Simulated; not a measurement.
**Al4Fe3Co: single-point calculation**

Al4Fe3Co (P4/mmm, 8 atoms in the cell), computed with DFT, PBE, plane waves, PAW, spin-polarised.

The structure was made by a generator, so it may or may not be a known phase.

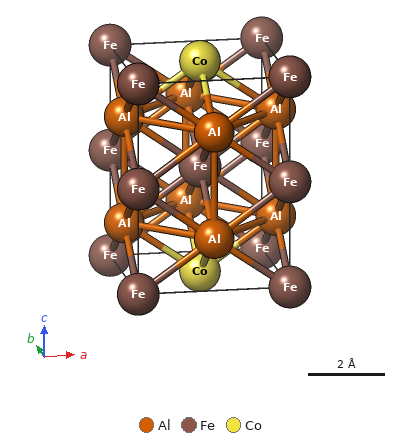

Fig. 1: The structure (ball-and-stick view of the cell of the calculation, seen slightly off an axis). An atom can appear more than once, as a periodic image. Near neighbours in the periodic cell (some may lie outside the picture): Al has 6 Al at 2.83 to 2.89 Å, 2 Co at 2.48 Å and 6 Fe at 2.48 to 2.49 Å; Fe has 8 Al at 2.48 to 2.49 Å; Co has 8 Al at 2.48 Å.

### Summary

- outcome: converged
- space group (tolerance 0.01 Å): P4/mmm (123)
- electrons treated: 77
- free energy: −20707.6261 eV
- Fermi energy: 14.029 eV
- gap on the k-point mesh: none (metallic)
- net moment of the cell: −1.80 μB
- integrated absolute moment: 2.24 μB
- pressure: −3.07 GPa
- largest force (length of the vector): 0.093 eV/Å
- hardware: 1 thread of Intel Xeon @ 2.50GHz (Skylake/Cascade Lake), 189 GiB of memory available, shared host
- wall time: 1.9 min
- peak memory: 0.67 GiB

### Notes

Settings chosen away from the usual ones: basis.ecutwfc set to 250 eV (from 420). These settings are looser than, or depart from, a standard set-up, so the numbers are not reference values for this system. The program warns: the cutoff is below the recommended one.

### Input file
```yaml
crystal:
  lattice:
    - [4.0598673633, 0.0, 0.0]
    - [0.0, 4.0598673633, 0.0]
    - [0.0, 0.0, 5.7258572569]
  atoms:
    - { symbol: Al, position: [0.0, 0.5, 0.7526183798] }
    - { symbol: Al, position: [0.0, 0.5, 0.2473816202] }
    - { symbol: Al, position: [0.5, 0.0, 0.7526183798] }
    - { symbol: Al, position: [0.5, 0.0, 0.2473816202] }
    - { symbol: Fe, position: [0.0, 0.0, 0.0], spin: -0.79 }
    - { symbol: Fe, position: [0.0, 0.0, 0.5], spin: -0.79 }
    - { symbol: Fe, position: [0.5, 0.5, 0.5], spin: -0.79 }
    - { symbol: Co, position: [0.5, 0.5, 0.0] }
basis:
  ecutwfc: "250 eV"
kpoints:
  mp_grid: { grid: [10, 10, 8] }
hamiltonian:
  xc: pbe
scf:
  occupations: { method: gaussian, width: 0.1 }
output:
  forces: true
  eigenvalues: true
  stress: true
magnetization:
  spin_polarized: true
```

Launch command:
```bash
dft run input.yaml --threads 1 --pin off --max-ram 2560MiB --backend cpu --events-out ev --progress --plain --runs-dir out
```

### The program's output
```
Warning: basis.ecutwfc = 250 eV is below the records' recommended 420 eV, and the density's cutoff is lower with it unless basis.ecutrho_ratio is high enough to keep the records' density cutoff: compare with a run at a higher cutoff
Engine: dft, x86_64-unknown-linux-gnu
Pseudopotentials: kind: paw
Pseudopotential: Al, paw, valence charge 3, recommended cutoff 420 eV (normal), Al.paw
Pseudopotential: Fe, paw, valence charge 16, recommended cutoff 420 eV (normal), Fe.paw
Pseudopotential: Co, paw, valence charge 17, recommended cutoff 420 eV (normal), Co.paw
Functional definition: PBE
  parameter kappa = 0.804
  parameter beta = 0.06672455060314922
  exchange = pbe_x(kappa = kappa, mu = beta*pi^2/3)
  correlation = pbe_c(beta = beta)
Crystal: 8 atoms, lattice volume = 94.377 Å³
Basis set: ecut = 250 eV, 855 PW (Γ), exchange–correlation on 48×48×60 points (8 copies of the dense FFT grid, shifted against one another)
Bands: 48, of which v1, the nominal top of the filled ones, is band 39 counted from 1 (38 counted from 0)
Symmetry: 16 space group operations
Space group: P4/mmm (ITA 123), of the structure as read, at distance tolerance 4.6e-5 Å
Magnetic group: BNS 123.339 (UNI 999), of the structure as read, at distance tolerance 4.6e-5 Å
k-points: 105 of 800
Non-local potential: Al, projectors of the file, l = 0: 2, l = 1: 2, l = 2: 1
Non-local potential: Fe, projectors of the file, l = 0: 3, l = 1: 2, l = 2: 3, l = 3: 1
Non-local potential: Co, projectors of the file, l = 0: 3, l = 1: 2, l = 2: 3, l = 3: 1
PAW form: soft (Blöchl's): semilocal exchange-correlation on the pseudo side does not see the compensation charge
PAW one-centre angular grid: Al, 110 points (default); XC on 64 Gauss nodes
PAW one-centre angular grid: Fe, 590 points (default); XC on 64 Gauss nodes
PAW one-centre angular grid: Co, 590 points (default); XC on 64 Gauss nodes
Initial density: superposition of atomic densities (chi_scale 0.1, normalization cell)
Starting moments: Σ|m| = 2.37 μB on 3 of 8 sites
Initial wavefunctions: pseudopotential atomic-orbital guess
Functional: x = pbe(κ = 0.804, μ = 0.2195149727645171), c = pbe(β = 0.06672455060314922)
SCF iter   1: F=—  HF=-20705.906949 eV  |F-HF|=—  |Δ(HF+E_count)|=         —  Δρ=6.27e-2 (↑6.27e-2 ↓5.77e-2)  dr2=5.82e0  dr2_m=2.10e-1  M=-2.434 μB ∫|m|=2.676 μB  β_m=0.30  ethr=3.10e-3  ⟨swp⟩=7.6  Hψ=38693  notcnv=0  defer=2
Mixer restart at iter 1: flushing history
preconditioner: auto → Kerker (q_TF=auto, 2.637 Å⁻¹)  [metal: Δε(μ)=0.001 eV  Ē_g=5.395 eV  σ=0.100 eV  W_gap=0.01  n_scr=28 (ndim 8)  ℏωp=25.6 eV  f_vac=0.000  D(μ)=6.17/eV (n_scr^D=58)]
spin=Collinear: Kerker preconditioning applied to the charge; magnetization (m = ρ↑ − ρ↓) channel mixes plain (no charge-response kernel on spin).
SCF iter   2: F=—  HF=-20701.631086 eV  |F-HF|=—  |Δ(HF+E_count)|=    4.28e0  Δρ=3.04e-2 (↑2.74e-2 ↓3.04e-2)  dr2=1.99e0  dr2_m=2.11e-1  M=-2.339 μB ∫|m|=2.774 μB  β_m=0.33  ethr=3.10e-3  ⟨swp⟩=2.0  Hψ=20861  notcnv=0  defer=758
SCF iter   3: F=—  HF=-20704.119331 eV  |F-HF|=—  |Δ(HF+E_count)|=    2.49e0  Δρ=2.81e-2 (↑2.74e-2 ↓2.81e-2)  dr2=2.60e0  dr2_m=1.14e-1  M=-2.223 μB ∫|m|=2.702 μB  β_m=0.34  ethr=2.58e-3  ⟨swp⟩=1.1  Hψ=11684  notcnv=0  defer=700
SCF iter   4: F=—  HF=-20707.182798 eV  |F-HF|=—  |Δ(HF+E_count)|=    3.06e0  Δρ=1.33e-2 (↑1.29e-2 ↓1.33e-2)  dr2=4.83e-1  dr2_m=3.39e-2  M=-2.040 μB ∫|m|=2.498 μB  β_m=0.68  ethr=2.58e-3  ⟨swp⟩=2.0  Hψ=15326  notcnv=0  defer=708
SCF iter   5: F=—  HF=-20707.578598 eV  |F-HF|=—  |Δ(HF+E_count)|=   3.96e-1  Δρ=1.37e-2 (↑1.37e-2 ↓1.04e-2)  dr2=3.20e-1  dr2_m=8.86e-3  M=-1.776 μB ∫|m|=2.240 μB  β_m=0.58  ethr=6.28e-4  ⟨swp⟩=2.1  Hψ=17755  notcnv=0  defer=747
SCF iter   6: F=—  HF=-20707.623310 eV  |F-HF|=—  |Δ(HF+E_count)|=   4.47e-2  Δρ=2.44e-3 (↑2.11e-3 ↓2.44e-3)  dr2=1.04e-2  dr2_m=1.78e-3  M=-1.796 μB ∫|m|=2.250 μB  β_m=0.69  ethr=4.16e-4  ⟨swp⟩=2.0  Hψ=14644  notcnv=0  defer=747
SCF iter   7: F=—  HF=-20707.625803 eV  |F-HF|=—  |Δ(HF+E_count)|=   2.49e-3  Δρ=1.11e-3 (↑1.11e-3 ↓9.16e-4)  dr2=3.47e-3  dr2_m=1.97e-4  M=-1.798 μB ∫|m|=2.243 μB  β_m=0.85  ethr=1.35e-5  ⟨swp⟩=2.4  Hψ=15796  notcnv=0  defer=745
SCF iter   8: F=—  HF=-20707.625533 eV  |F-HF|=—  |Δ(HF+E_count)|=   2.70e-4  Δρ=6.68e-4 (↑5.81e-4 ↓6.68e-4)  dr2=1.18e-3  dr2_m=4.75e-5  M=-1.799 μB ∫|m|=2.238 μB  β_m=0.83  ethr=4.51e-6  ⟨swp⟩=2.1  Hψ=14023  notcnv=0  defer=745
SCF iter   9: F=—  HF=-20707.625650 eV  |F-HF|=—  |Δ(HF+E_count)|=   1.16e-4  Δρ=5.19e-4 (↑5.19e-4 ↓2.92e-4)  dr2=4.73e-4  dr2_m=2.77e-5  M=-1.801 μB ∫|m|=2.240 μB  β_m=0.81  ethr=1.54e-6  ⟨swp⟩=2.0  Hψ=13078  notcnv=0  defer=745
SCF iter  10: F=—  HF=-20707.625713 eV  |F-HF|=—  |Δ(HF+E_count)|=   6.32e-5  Δρ=2.17e-4 (↑2.17e-4 ↓1.37e-4)  dr2=3.26e-5  dr2_m=2.23e-5  M=-1.803 μB ∫|m|=2.241 μB  β_m=0.90  ethr=6.15e-7  ⟨swp⟩=2.0  Hψ=13533  notcnv=0  defer=745
SCF iter  11: F=—  HF=-20707.626112 eV  |F-HF|=—  |Δ(HF+E_count)|=   3.99e-4  Δρ=1.41e-4 (↑1.41e-4 ↓1.26e-4)  dr2=5.17e-5  dr2_m=1.93e-6  M=-1.803 μB ∫|m|=2.241 μB  β_m=0.88  ethr=4.23e-8  ⟨swp⟩=2.0  Hψ=15848  notcnv=0  defer=745
SCF iter  12: F=—  HF=-20707.626113 eV  |F-HF|=—  |Δ(HF+E_count)|=   1.48e-6  Δρ=1.17e-4 (↑1.17e-4 ↓1.16e-4)  dr2=3.91e-5  dr2_m=4.16e-7  M=-1.803 μB ∫|m|=2.240 μB  β_m=0.68  ethr=4.23e-8  ⟨swp⟩=2.0  Hψ=16535  notcnv=0  defer=745
SCF iter  13: F=—  HF=-20707.626110 eV  |F-HF|=—  |Δ(HF+E_count)|=   2.75e-6  Δρ=4.61e-5 (↑4.61e-5 ↓2.66e-5)  dr2=2.73e-6  dr2_m=3.50e-7  M=-1.802 μB ∫|m|=2.240 μB  β_m=0.84  ethr=4.23e-8  ⟨swp⟩=2.0  Hψ=13391  notcnv=0  defer=745
SCF iter  14: F=—  HF=-20707.626111 eV  |F-HF|=—  |Δ(HF+E_count)|=   9.14e-7  Δρ=2.32e-5 (↑2.32e-5 ↓1.94e-5)  dr2=9.65e-7  dr2_m=1.82e-7  M=-1.802 μB ∫|m|=2.239 μB  β_m=0.92  ethr=3.55e-9  ⟨swp⟩=2.0  Hψ=13723  notcnv=0  defer=745
SCF iter  15: F=—  HF=-20707.626111 eV  |F-HF|=—  |Δ(HF+E_count)|=   2.54e-8  Δρ=1.03e-5 (↑9.87e-6 ↓1.03e-5)  dr2=2.51e-7  dr2_m=1.88e-8  M=-1.802 μB ∫|m|=2.239 μB  β_m=0.93  ethr=1.25e-9  ⟨swp⟩=2.0  Hψ=14008  notcnv=0  defer=745
SCF iter  16: F=—  HF=-20707.626111 eV  |F-HF|=—  |Δ(HF+E_count)|=  5.49e-10  Δρ=7.17e-6 (↑7.17e-6 ↓5.48e-6)  dr2=1.20e-7  dr2_m=2.42e-9  M=-1.802 μB ∫|m|=2.239 μB  β_m=0.88  ethr=3.26e-10  ⟨swp⟩=2.0  Hψ=13928  notcnv=0  defer=745
SCF iter  17: F=—  HF=-20707.626111 eV  |F-HF|=—  |Δ(HF+E_count)|=   1.98e-9  Δρ=3.36e-6 (↑3.36e-6 ↓2.73e-6)  dr2=2.20e-8  dr2_m=2.21e-9  M=-1.802 μB ∫|m|=2.239 μB  β_m=0.82  ethr=1.56e-10  ⟨swp⟩=2.0  Hψ=13309  notcnv=0  defer=745
SCF iter  18: F=-20707.626111 eV  HF=-20707.626111 eV  |F-HF|=6.94e-8  |Δ(HF+E_count)|=   1.90e-9  Δρ=5.35e-6 (↑5.35e-6 ↓2.29e-6)  dr2=7.34e-8  dr2_m=2.32e-9  M=-1.802 μB ∫|m|=2.239 μB  ethr=2.86e-11  ⟨swp⟩=7.3  Hψ=31466  notcnv=0
SCF 1 converged in 18 iterations: F = -20707.626111 eV  dr2 = 7.34e-8
  greatest PAW one-centre occupation: 1.014 electrons in one spin orbital (limit 2), on the Fe atom at site 5 (counted from 0), in its partial waves of l = 1
```

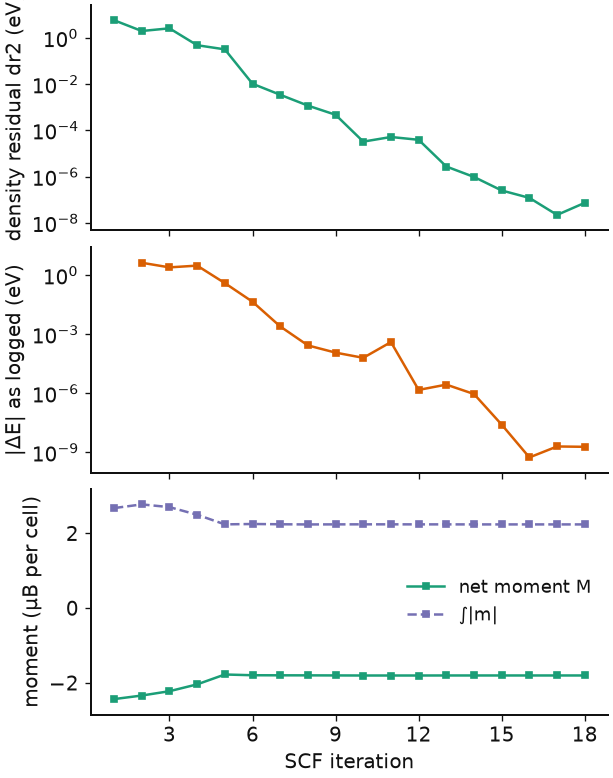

Fig. 2: Convergence of the self-consistent field: density residual dr2, size of the energy change and magnetic moment against the SCF iteration. The residual comes down, with one marked jump up, by a factor of about 3, at step 18. The net moment goes from −2.4 to −1.8 μB per cell.

```
SCF converged after 18 iterations
Magnetization: -1.8020 μB (37.5990 up, 39.4010 down)
Absolute magnetization: 2.2403 μB (∫|ρ↑−ρ↓|, with the PAW one-centre terms)
Spin contamination: 0.0564 ħ² per cell (⟨S²⟩ above its minimum at these occupations)
Per-site moments (μB) at R_I (Å): [(0.019640524714378757, 1.0210540133741284), (0.019640524714378632, 1.0210540133741284), (0.01964052471437921, 1.0210540133741284), (0.019640524714379062, 1.0210540133741284), (-0.35827772803252833, 1.0210540133741284), (-1.0368031532554114, 1.0281820445860488), (-0.5802120587860374, 1.0281820445860488), (0.049869182351061726, 1.0210540133741284)]
Free energy (F): -20707.626111 eV
Harris-Foulkes:  -20707.626111 eV  (|F-HF|=6.94e-8)
Internal energy: -20707.590829 eV  (E = F + TS)
E sigma→0 (E₀):  -20707.608470 eV
Entropy (-TS):   -0.035282 eV (-4.410 meV/atom)
Fermi energy:    14.028919 eV
--- Per-component energies (eV) ---
  E_band       = -1042.960906
  E_kinetic    = 1654.601592
  E_local      = -12009.891587  (includes V_loc(G=0)·N_el)
  E_nonlocal   = 1246.676790
  E_hartree    = 5227.783281
  E_xc         = -679.914807
  E_vxc        = -787.298513  (∫ρ·V_xc dr)
  E_paw        = -7580.286183  (= ΣΔE_a)
  E_vpaw       = -1602.627794  (= ΣTr[D̂ρ^β])
  E_aug_tail   = 0.003578  (compensation charges beyond the density's cutoff)
  E_ewald      = -8566.563493
  E_smearing   = -0.035282  (= −TS)
  E_closure    = 0.000000  (closes the sum)
  Σ components = -20707.626111   (vs F -20707.626111, Δ=0.00e0)
--- Forces (eV/Å), atoms counted from 1 ---
  atom   1  Al     0.00000000     0.00000000     0.09322806
  atom   2  Al     0.00000000     0.00000000    -0.09322806
  atom   3  Al     0.00000000     0.00000000     0.09322806
  atom   4  Al     0.00000000     0.00000000    -0.09322806
  atom   5  Fe     0.00000000     0.00000000     0.00000000
  atom   6  Fe    -0.00000000    -0.00000000     0.00000000
  atom   7  Fe     0.00000000     0.00000000     0.00000000
  atom   8  Co     0.00000000    -0.00000000     0.00000000
  max |Σ_I F_I| component: 2.78e-17 eV/Å
--- Stress (GPa, compression-positive) ---
       -3.039451       0.000000       0.000000
        0.000000      -3.039451       0.000000
        0.000000       0.000000      -3.132853
  P = ⅓ Tr σ = -3.0706 GPa (-30.706 kbar)
--- Band table (eV; the first three rows and the last of 210) ---
  k-point 0 ↑: bands = ["-80.7016", "-72.4602", "-72.3995", "-72.3425", "-44.2499", "-44.2499", "-44.2444", "-38.4457", "-38.4457", "-38.4444", "-38.3737", "-38.3737", "-38.3727", "-38.3186", "-38.2895", "-38.2895", "3.5261", "7.7184", "8.0925", "9.2636", "10.8698", "10.8698", "10.8833", "11.5915", "11.7666", "11.8358", "11.8653", "11.8653", "12.4108", "13.0691", "13.0691", "13.4784", "13.4784", "13.9203", "14.4274", "14.4274", "14.4690", "14.5516", "14.6459", "14.9793", "15.1635", "17.0492", "17.0492", "17.0515", "17.2961", "18.1065", "18.2019", "20.0012"]
  k-point 1 ↑: bands = ["-80.6934", "-72.4583", "-72.3994", "-72.3414", "-44.2511", "-44.2511", "-44.2397", "-38.4430", "-38.4430", "-38.4290", "-38.3744", "-38.3744", "-38.3692", "-38.3270", "-38.2948", "-38.2948", "3.6004", "6.9408", "8.9179", "9.3139", "10.8102", "10.8935", "10.8935", "11.6458", "11.7772", "11.7828", "11.7828", "11.8343", "12.3896", "13.1494", "13.1494", "13.6105", "13.6105", "13.9103", "14.2806", "14.2806", "14.4704", "14.5294", "14.5405", "14.9801", "15.2832", "16.7988", "16.7988", "17.0773", "17.3241", "18.0689", "18.2631", "19.7758"]
  k-point 2 ↑: bands = ["-80.6851", "-72.4570", "-72.4000", "-72.3386", "-44.2451", "-44.2451", "-44.2383", "-38.4341", "-38.4297", "-38.4297", "-38.3704", "-38.3683", "-38.3683", "-38.3170", "-38.3005", "-38.3005", "3.8235", "6.0814", "9.4993", "9.8196", "10.6200", "10.9711", "10.9711", "11.6118", "11.6118", "11.7189", "11.7720", "12.0296", "12.3274", "13.1898", "13.1898", "13.8621", "13.8919", "13.8919", "14.1825", "14.1825", "14.2250", "14.4980", "14.5808", "15.0539", "15.2966", "16.2570", "16.2570", "17.1767", "17.4464", "18.0633", "18.3604", "18.5107"]
  k-point 104 ↓: bands = ["-80.5836", "-73.4809", "-73.0314", "-72.8438", "-44.1704", "-44.1704", "-44.1629", "-39.4703", "-39.3859", "-39.3859", "-38.9904", "-38.9904", "-38.9475", "-38.8274", "-38.7790", "-38.7790", "8.2949", "8.2949", "8.4105", "8.4105", "9.1305", "9.1980", "9.2030", "9.2063", "12.2898", "12.3281", "12.3281", "12.3666", "12.4004", "12.4799", "12.5122", "12.5122", "12.6696", "12.7630", "12.9492", "13.1494", "13.3273", "13.3273", "13.4631", "13.4631", "14.6989", "14.7337", "14.8208", "14.8549", "19.8321", "19.8321", "19.9358", "19.9358"]
```
